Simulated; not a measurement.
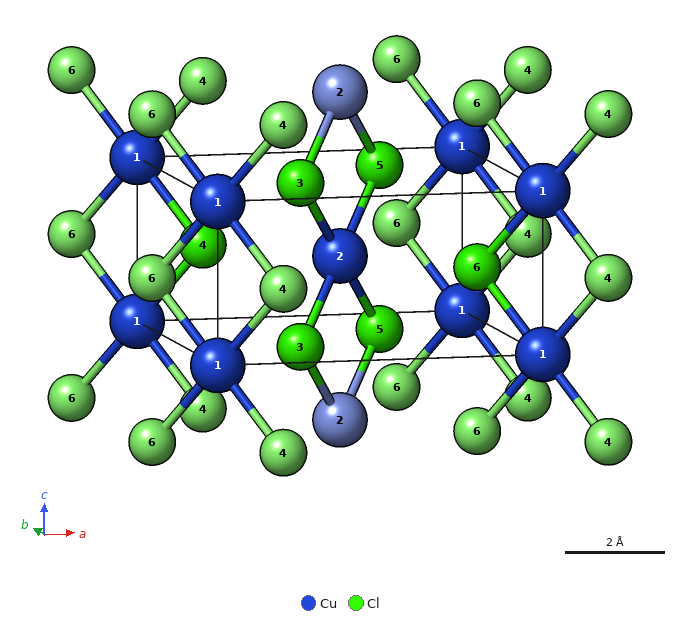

**Figure 1.** The input geometry (ball-and-stick view of the cell of the calculation, seen slightly off an axis; neighbours outside the cell are drawn fainter; atoms are numbered from 1 in the order of the input). Near neighbours in the crystal (not all of them lie inside the picture): Cu has 4 Cl at 2.28 Å; Cl has 2 Cu at 2.28 Å.

## Run report: CuCl$_{2}$, geometry relaxation (part 1 of 3)

- system: CuCl$_{2}$ (P4₂/mnm, 6 atoms in the cell)
- method: DFT PBE, scalar-relativistic, plane waves, PAW, spin-polarised

The structure was made by swapping elements on the sites of another compound; it need not be a known phase. It belongs to a series of runs on one base structure; here: rutile type (P4_2/mnm, No. 136). Figures and captions count atoms from 1; the log counts them from 0 in places.

The input
```yaml
crystal:
  lattice:
    - [6.7759963923, 0.0, 0.0]
    - [0.0, 6.7759963923, 0.0]
    - [0.0, 0.0, 3.3475609943]
  atoms:
    - { symbol: Cu, position: [0.0, 0.0, 0.0], spin: 0.57 }
    - { symbol: Cu, position: [0.5, 0.5, 0.5], spin: 0.57 }
    - { symbol: Cl, position: [0.3382404602, 0.3382404602, 0.0], spin: 0.21 }
    - { symbol: Cl, position: [0.1617595398, 0.8382404602, 0.5], spin: 0.21 }
    - { symbol: Cl, position: [0.6617595398, 0.6617595398, 0.0], spin: 0.21 }
    - { symbol: Cl, position: [0.8382404602, 0.1617595398, 0.5], spin: 0.21 }
basis:
  ecutwfc: 420
kpoints:
  mp_grid: { grid: [6, 6, 10] }
hamiltonian:
  xc: pbe
scf:
  occupations: { method: gaussian, width: 0.02 }
output:
  forces: true
  stress: true
  eigenvalues: true
  populations: true
magnetization:
  spin_polarized: true
relax:
  adjacent_minimum: "off"
  f_tol: 0.01
  max_steps: 80
  cell: { stress_tol: 0.05 }
```

Launched with:
```bash
dft run input.yaml --threads 1 --pin off --max-ram 2560MiB --backend cpu --events-out ev --progress --plain --runs-dir out
```

The program's output
```
Engine: dft, x86_64-unknown-linux-gnu
Pseudopotentials: kind: paw
Pseudopotential: Cu, paw, valence charge 19, recommended cutoff 420 eV (normal), Cu.paw
Pseudopotential: Cl, paw, valence charge 7, recommended cutoff 420 eV (normal), Cl.paw
Functional definition: PBE
  parameter kappa = 0.804
  parameter beta = 0.06672455060314922
  exchange = pbe_x(kappa = kappa, mu = beta*pi^2/3)
  correlation = pbe_c(beta = beta)
Crystal: 6 atoms, lattice volume = 153.700 Å³
Basis set: ecut = 420 eV, 3007 PW (Γ), exchange–correlation on 96×96×48 points (8 copies of the dense FFT grid, shifted against one another)
Bands: 41, of which v1, the nominal top of the filled ones, is band 33 counted from 1 (32 counted from 0)
Symmetry: 16 space group operations
Space group: P42/mnm (ITA 136), of the structure as read, at distance tolerance 5.4e-5 Å
Magnetic group: BNS 136.495 (UNI 1155), of the structure as read, at distance tolerance 5.4e-5 Å
k-points: 60 of 360
Non-local potential: Cu, projectors of the file, l = 0: 3, l = 1: 2, l = 2: 3, l = 3: 1
Non-local potential: Cl, projectors of the file, l = 0: 2, l = 1: 2, l = 2: 2
PAW form: soft (Blöchl's): semilocal exchange-correlation on the pseudo side does not see the compensation charge
PAW one-centre angular grid: Cu, 590 points (default); XC on 64 Gauss nodes
PAW one-centre angular grid: Cl, 110 points (default); XC on 64 Gauss nodes
Initial density: superposition of atomic densities (chi_scale 0.1, normalization cell, long waves kept (reshape's long-wave potential 0.04 eV rms))
Starting moments: Σ|m| = 1.98 μB on 6 of 6 sites
Initial wavefunctions: pseudopotential atomic-orbital guess
Functional: x = pbe(κ = 0.804, μ = 0.2195149727645171), c = pbe(β = 0.06672455060314922)
SCF iter   1: F=—  HF=-17573.172459 eV  |F-HF|=—  |Δ(HF+E_count)|=         —  Δρ=6.50e-2 (↑2.10e-2 ↓6.50e-2)  dr2=1.04e1  dr2_m=9.45e-1  M=0.780 μB ∫|m|=0.829 μB  β_m=0.30  ethr=3.10e-3  ⟨swp⟩=7.9  Hψ=20891  notcnv=0
preconditioner: auto → none  [metal: Δε(μ)=0.004 eV  Ē_g=11.363 eV  σ=0.020 eV  W_gap=0.11  n_scr=38 (ndim 8)  ℏωp=21.2 eV  f_vac=0.186  D(μ)=10.59/eV (n_scr^D=118)  sad-step TF]
SCF iter   2: F=—  HF=-17571.394136 eV  |F-HF|=—  |Δ(HF+E_count)|=    1.78e0  Δρ=1.88e-2 (↑1.88e-2 ↓1.85e-2)  dr2=1.12e0  dr2_m=2.23e-1  M=0.801 μB ∫|m|=0.858 μB  β_m=0.30  ethr=3.10e-3  ⟨swp⟩=3.0  Hψ=11094  notcnv=0  defer=310
SCF iter   3: F=—  HF=-17571.088549 eV  |F-HF|=—  |Δ(HF+E_count)|=   3.06e-1  Δρ=1.16e-2 (↑7.10e-3 ↓1.16e-2)  dr2=1.93e-1  dr2_m=3.32e-2  M=1.165 μB ∫|m|=1.209 μB  β_m=0.30  ethr=1.70e-3  ⟨swp⟩=2.3  Hψ=8676  notcnv=0  defer=308
SCF iter   4: F=—  HF=-17571.187621 eV  |F-HF|=—  |Δ(HF+E_count)|=   9.91e-2  Δρ=1.41e-2 (↑4.57e-3 ↓1.41e-2)  dr2=8.36e-2  dr2_m=1.04e-1  M=1.600 μB ∫|m|=1.643 μB  β_m=1.00  ethr=2.92e-4  ⟨swp⟩=2.9  Hψ=8077  notcnv=0  defer=308
SCF iter   5: F=—  HF=-17571.295460 eV  |F-HF|=—  |Δ(HF+E_count)|=   1.08e-1  Δρ=2.70e-3 (↑1.35e-3 ↓2.70e-3)  dr2=1.30e-2  dr2_m=8.96e-4  M=1.605 μB ∫|m|=1.684 μB  β_m=1.00  ethr=1.27e-4  ⟨swp⟩=2.0  Hψ=9640  notcnv=0  defer=308
SCF iter   6: F=—  HF=-17571.337691 eV  |F-HF|=—  |Δ(HF+E_count)|=   4.22e-2  Δρ=9.54e-3 (↑4.11e-3 ↓9.54e-3)  dr2=5.37e-2  dr2_m=6.07e-2  M=1.967 μB ∫|m|=2.050 μB  β_m=1.00  ethr=1.96e-5  ⟨swp⟩=2.3  Hψ=7846  notcnv=0  defer=300
SCF iter   7: F=—  HF=-17571.343084 eV  |F-HF|=—  |Δ(HF+E_count)|=   5.39e-3  Δρ=1.49e-3 (↑8.76e-4 ↓1.49e-3)  dr2=3.59e-3  dr2_m=6.98e-4  M=2.000 μB ∫|m|=2.102 μB  β_m=0.30  ethr=1.96e-5  ⟨swp⟩=3.0  Hψ=9160  notcnv=0  defer=300
SCF iter   8: F=—  HF=-17571.375306 eV  |F-HF|=—  |Δ(HF+E_count)|=   3.22e-2  Δρ=1.33e-3 (↑6.07e-4 ↓1.33e-3)  dr2=3.43e-3  dr2_m=7.11e-4  M=2.000 μB ∫|m|=2.107 μB  β_m=1.00  ethr=5.44e-6  ⟨swp⟩=2.1  Hψ=9453  notcnv=0  defer=296
SCF iter   9: F=—  HF=-17571.389186 eV  |F-HF|=—  |Δ(HF+E_count)|=   1.39e-2  Δρ=3.00e-4 (↑3.00e-4 ↓2.54e-4)  dr2=3.90e-4  dr2_m=1.83e-5  M=2.000 μB ∫|m|=2.114 μB  β_m=0.30  ethr=5.19e-6  ⟨swp⟩=2.1  Hψ=7235  notcnv=0  defer=288
SCF iter  10: F=—  HF=-17571.398576 eV  |F-HF|=—  |Δ(HF+E_count)|=   9.39e-3  Δρ=6.31e-4 (↑4.01e-4 ↓6.31e-4)  dr2=1.16e-3  dr2_m=4.29e-5  M=2.000 μB ∫|m|=2.116 μB  β_m=0.30  ethr=5.90e-7  ⟨swp⟩=2.0  Hψ=9005  notcnv=0  defer=288
SCF iter  11: F=—  HF=-17571.402947 eV  |F-HF|=—  |Δ(HF+E_count)|=   4.37e-3  Δρ=2.56e-4 (↑2.18e-4 ↓2.56e-4)  dr2=9.28e-6  dr2_m=7.52e-5  M=2.000 μB ∫|m|=2.117 μB  β_m=1.00  ethr=5.90e-7  ⟨swp⟩=2.0  Hψ=8657  notcnv=0  defer=288
SCF iter  12: F=—  HF=-17571.405125 eV  |F-HF|=—  |Δ(HF+E_count)|=   2.18e-3  Δρ=1.39e-4 (↑9.17e-5 ↓1.39e-4)  dr2=7.55e-6  dr2_m=1.67e-5  M=2.000 μB ∫|m|=2.119 μB  β_m=0.30  ethr=1.41e-8  ⟨swp⟩=2.5  Hψ=9029  notcnv=0  defer=288
SCF iter  13: F=—  HF=-17571.406484 eV  |F-HF|=—  |Δ(HF+E_count)|=   1.36e-3  Δρ=1.60e-4 (↑1.21e-4 ↓1.60e-4)  dr2=2.09e-6  dr2_m=2.77e-5  M=2.000 μB ∫|m|=2.120 μB  β_m=0.30  ethr=1.14e-8  ⟨swp⟩=2.2  Hψ=8644  notcnv=0  defer=288
SCF iter  14: F=—  HF=-17571.407189 eV  |F-HF|=—  |Δ(HF+E_count)|=   7.05e-4  Δρ=2.53e-4 (↑1.07e-4 ↓2.53e-4)  dr2=2.92e-5  dr2_m=4.51e-5  M=2.000 μB ∫|m|=2.121 μB  β_m=0.30  ethr=3.16e-9  ⟨swp⟩=2.2  Hψ=8675  notcnv=0  defer=288
SCF iter  15: F=—  HF=-17571.407558 eV  |F-HF|=—  |Δ(HF+E_count)|=   3.69e-4  Δρ=2.58e-4 (↑8.87e-5 ↓2.58e-4)  dr2=3.80e-5  dr2_m=4.16e-5  M=2.000 μB ∫|m|=2.121 μB  β_m=0.30  ethr=3.16e-9  ⟨swp⟩=2.0  Hψ=8527  notcnv=0  defer=288
SCF iter  16: F=—  HF=-17571.407762 eV  |F-HF|=—  |Δ(HF+E_count)|=   2.04e-4  Δρ=3.26e-4 (↑4.50e-5 ↓3.26e-4)  dr2=1.11e-4  dr2_m=4.56e-5  M=2.000 μB ∫|m|=2.121 μB  β_m=0.30  ethr=3.16e-9  ⟨swp⟩=2.0  Hψ=8601  notcnv=0  defer=288
SCF iter  17: F=—  HF=-17571.407876 eV  |F-HF|=—  |Δ(HF+E_count)|=   1.14e-4  Δρ=3.61e-4 (↑3.91e-5 ↓3.61e-4)  dr2=1.85e-4  dr2_m=4.12e-5  M=2.000 μB ∫|m|=2.122 μB  β_m=0.30  ethr=3.16e-9  ⟨swp⟩=2.0  Hψ=8592  notcnv=0  defer=288
SCF iter  18: F=—  HF=-17571.407928 eV  |F-HF|=—  |Δ(HF+E_count)|=   5.19e-5  Δρ=3.26e-4 (↑5.69e-5 ↓3.26e-4)  dr2=1.79e-4  dr2_m=2.74e-5  M=2.000 μB ∫|m|=2.122 μB  β_m=0.30  ethr=3.16e-9  ⟨swp⟩=2.0  Hψ=7925  notcnv=0  defer=288
SCF iter  19: F=—  HF=-17571.407988 eV  |F-HF|=—  |Δ(HF+E_count)|=   5.98e-5  Δρ=4.15e-4 (↑1.24e-4 ↓4.15e-4)  dr2=3.66e-4  dr2_m=3.07e-5  M=2.000 μB ∫|m|=2.122 μB  β_m=0.30  ethr=3.16e-9  ⟨swp⟩=2.0  Hψ=8592  notcnv=0  defer=288
SCF iter  20: F=—  HF=-17571.407963 eV  |F-HF|=—  |Δ(HF+E_count)|=   2.50e-5  Δρ=2.43e-4 (↑9.77e-5 ↓2.43e-4)  dr2=1.46e-4  dr2_m=8.01e-6  M=2.000 μB ∫|m|=2.122 μB  β_m=0.30  ethr=3.16e-9  ⟨swp⟩=2.6  Hψ=9333  notcnv=0  defer=288
Mixer restart at iter 20: flushing history
spin-set hold released at iteration 20 (site moments' squared step at or under half its running peak, from the soft ceiling on): the magnetisation degrees of freedom join the quasi-Newton model from the next iteration; the mixer history was flushed
SCF iter  21: F=—  HF=-17571.407957 eV  |F-HF|=—  |Δ(HF+E_count)|=   5.77e-6  Δρ=1.65e-4 (↑8.11e-5 ↓1.65e-4)  dr2=5.77e-5  dr2_m=4.27e-6  M=2.000 μB ∫|m|=2.122 μB  β_m=0.25  ethr=3.16e-9  ⟨swp⟩=3.0  Hψ=10997  notcnv=0  defer=288
SCF iter  22: F=—  HF=-17571.407988 eV  |F-HF|=—  |Δ(HF+E_count)|=   3.13e-5  Δρ=3.79e-5 (↑3.27e-5 ↓3.79e-5)  dr2=3.76e-6  dr2_m=2.78e-7  M=2.000 μB ∫|m|=2.122 μB  β_m=0.41  ethr=3.16e-9  ⟨swp⟩=3.2  Hψ=9692  notcnv=0  defer=288
SCF iter  23: F=—  HF=-17571.407990 eV  |F-HF|=—  |Δ(HF+E_count)|=   2.27e-6  Δρ=8.85e-6 (↑8.85e-6 ↓8.63e-6)  dr2=1.21e-7  dr2_m=5.44e-8  M=2.000 μB ∫|m|=2.122 μB  β_m=0.45  ethr=3.16e-9  ⟨swp⟩=2.5  Hψ=8940  notcnv=0  defer=288
SCF iter  24: F=—  HF=-17571.407991 eV  |F-HF|=—  |Δ(HF+E_count)|=   2.34e-7  Δρ=3.25e-6 (↑2.90e-6 ↓3.25e-6)  dr2=2.71e-9  dr2_m=1.26e-8  M=2.000 μB ∫|m|=2.122 μB  β_m=0.63  ethr=1.52e-10  ⟨swp⟩=11.3  Hψ=21744  notcnv=0
SCF iter  25: F=-17571.407991 eV  HF=-17571.407991 eV  |F-HF|=1.43e-9  |Δ(HF+E_count)|=   6.82e-9  Δρ=1.49e-6 (↑6.26e-7 ↓1.49e-6)  dr2=1.74e-9  dr2_m=1.48e-9  M=2.000 μB ∫|m|=2.122 μB  ethr=4.10e-12  ⟨swp⟩=3.0  Hψ=12800  notcnv=0
SCF 1 converged in 25 iterations: F = -17571.407991 eV  dr2 = 1.74e-9
  greatest PAW one-centre occupation: 1.000 electrons in one spin orbital (limit 2), on the Cu atom at site 1 (counted from 0), in its partial waves of l = 0
relax step   1: F+E_penalty+E_count = -17571.40799065 eV  Δ(F+E_penalty+E_count) = +0.000e0 eV  max|allowed force component| = 4.459e-3 eV/Å  Δτ_max = 0.0000 Å  P = +0.177 GPa  Ω = 153.700 Å³  (25 SCF iters, dr2 threshold 1.00e-7 eV, accepted)
Crystal: 6 atoms, lattice volume = 156.556 Å³
Basis set: ecut = 420 eV, 3087 PW (Γ), exchange–correlation on 96×96×48 points (8 copies of the dense FFT grid, shifted against one another)
Initial density: handed on by an earlier stage of this run
Starting moments: Σ|m| = 1.98 μB on 6 of 6 sites; this step starts from the density that it was given
Initial wavefunctions: those handed on with the density
iter 1 solved again at ethr=1.00e-6 eV; its pass at ethr=3.10e-3 eV (dr2=6.61e-4 eV) is discarded
SCF iter   1: F=—  HF=-17571.412636 eV  |F-HF|=—  |Δ(HF+E_count)|=         —  Δρ=5.74e-4 (↑3.17e-4 ↓5.74e-4)  dr2=6.00e-4  dr2_m=6.39e-5  M=2.000 μB ∫|m|=2.127 μB  β_m=0.30  ethr=1.00e-6  ⟨swp⟩=3.0  Hψ=27710  notcnv=0
preconditioner: auto → Resta (q_TF=auto, 2.362 Å⁻¹)  ε∞=4.9  [insulator: Δε(μ)=0.293 eV  Ē_g=10.654 eV  σ=0.020 eV  W_gap=1.00  n_scr=38 (ndim 8)  ℏωp=21.0 eV  f_vac=0.227  D(μ)=0.00/eV (n_scr^D=0)  ε∞_Penn≈4.9]
spin=Collinear: Resta preconditioning applied to the charge; magnetization (m = ρ↑ − ρ↓) channel mixes plain (no charge-response kernel on spin).
SCF iter   2: F=—  HF=-17571.412675 eV  |F-HF|=—  |Δ(HF+E_count)|=   3.94e-5  Δρ=4.35e-4 (↑2.27e-4 ↓4.35e-4)  dr2=2.67e-4  dr2_m=3.80e-5  M=2.000 μB ∫|m|=2.127 μB  β_m=0.56  ethr=9.10e-7  ⟨swp⟩=1.0  Hψ=4920  notcnv=0
SCF iter   3: F=—  HF=-17571.412800 eV  |F-HF|=—  |Δ(HF+E_count)|=   1.25e-4  Δρ=3.26e-4 (↑1.76e-4 ↓3.26e-4)  dr2=2.87e-4  dr2_m=1.06e-5  M=2.000 μB ∫|m|=2.126 μB  β_m=0.44  ethr=4.04e-7  ⟨swp⟩=2.0  Hψ=8494  notcnv=0
SCF iter   4: F=—  HF=-17571.412751 eV  |F-HF|=—  |Δ(HF+E_count)|=   4.86e-5  Δρ=5.92e-5 (↑3.13e-5 ↓5.92e-5)  dr2=7.92e-6  dr2_m=1.48e-6  M=2.000 μB ∫|m|=2.125 μB  β_m=0.69  ethr=4.04e-7  ⟨swp⟩=2.0  Hψ=6960  notcnv=0
SCF iter   5: F=—  HF=-17571.412750 eV  |F-HF|=—  |Δ(HF+E_count)|=   7.94e-7  Δρ=3.50e-5 (↑1.73e-5 ↓3.50e-5)  dr2=2.87e-6  dr2_m=1.47e-7  M=2.000 μB ∫|m|=2.125 μB  β_m=0.76  ethr=1.20e-8  ⟨swp⟩=2.0  Hψ=7388  notcnv=0
SCF iter   6: F=-17571.412751 eV  HF=-17571.412750 eV  |F-HF|=4.85e-8  |Δ(HF+E_count)|=   2.37e-8  Δρ=7.51e-6 (↑3.87e-6 ↓7.51e-6)  dr2=1.95e-7  dr2_m=8.43e-9  M=2.000 μB ∫|m|=2.125 μB  ethr=3.38e-10  ⟨swp⟩=3.2  Hψ=17837  notcnv=0
SCF 2 converged in 6 iterations: F = -17571.412751 eV  dr2 = 1.95e-7
relax step   2: F+E_penalty+E_count = -17571.41275053 eV  Δ(F+E_penalty+E_count) = -4.760e-3 eV  max|allowed force component| = 7.410e-3 eV/Å  Δτ_max = 0.0141 Å  P = +0.091 GPa  Ω = 156.556 Å³  energy of the carried Pulay correction = -4.036e-4 eV  (6 SCF iters, dr2 threshold 2.23e-7 eV, accepted)
Crystal: 6 atoms, lattice volume = 166.550 Å³
Basis set: ecut = 420 eV, 3247 PW (Γ), exchange–correlation on 96×96×48 points (8 copies of the dense FFT grid, shifted against one another)
iter 1 solved again at ethr=1.40e-5 eV; its pass at ethr=3.10e-3 eV (dr2=9.24e-3 eV) is discarded
```

Run time: the PBE cell relaxation behind this (6 atoms in its input) took 3 min of wall time on one thread of Intel Xeon 6975P-C (Granite Rapids), with a peak memory of 0.86 GiB. The host was shared with other jobs. The program was a development build.
